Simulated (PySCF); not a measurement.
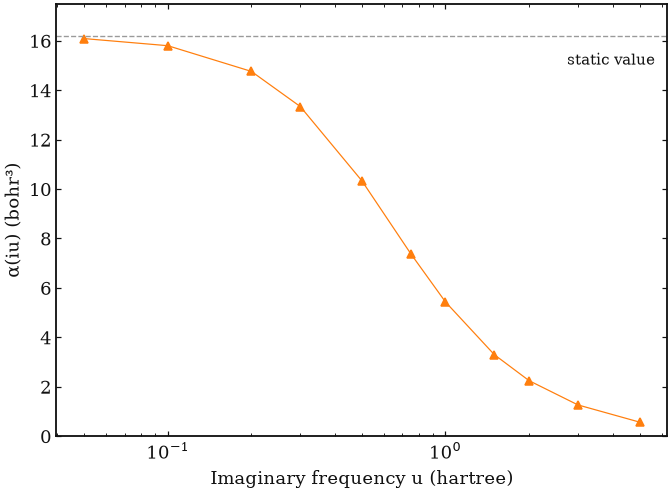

Dipole polarisability at imaginary frequency of Rn²⁺ ([Xe] 4f¹⁴ 5d¹⁰ 6s² 6p⁴). Coupled response at the M06-L level; PySCF, aug-cc-pVTZ-PP plus 1 diffuse shell for each l with a 60-electron core potential, unrestricted single determinants, no spin-orbit coupling.

> Describe the response.

The static dipole polarisability is 16.2 bohr³; α(iu) falls to half of it near u = 0.68 hartree. The Casimir–Polder integral gives C₆ = 138 hartree bohr⁶ for two such species.

Note: close to jj coupling, the high-spin determinant is a model state.
